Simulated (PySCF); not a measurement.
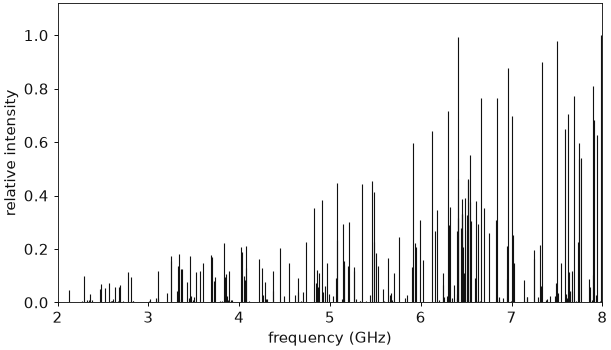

C₃H₁₁NO₂SSi₂, SMILES CS(=O)(=O)[C@H]1C[SiH2]N[SiH2]1. Simulated rotational absorption lines between 2 and 8 GHz at 1.5 K: rigid rotor with the equilibrium constants and dipole of one optimised conformer (PBE0-D3(BJ)/def2-SVP, PySCF 2.14.0), commonest isotopes; no centrifugal distortion, hyperfine structure, internal rotation or nuclear-spin weights; lines within 1 MHz of each other are summed.

**What are the rotational constants, and what kind of rotor is it?**

Rotational constants A, B, C = 1.940, 0.6976, 0.5883 GHz; Ray's κ = −0.84, an asymmetric top on the prolate side.

**Which dipole components drive the lines?**

|μa|, |μb|, |μc| = 2.07, 2.53, 2.48 D; b-type lines carry 39 % of the intensity in this range.

Caveats: coarse grid, loose stop and no frequency check, small forces are noise and the end may be a saddle.

The PBE0-D3(BJ)/def2-SVP geometry optimisation behind this (20 atoms in its input) needed 6.2 min (wall time) on one thread of Arm Neoverse V2, with a peak memory of 0.93 GiB. The host was shared, so the time is rough.
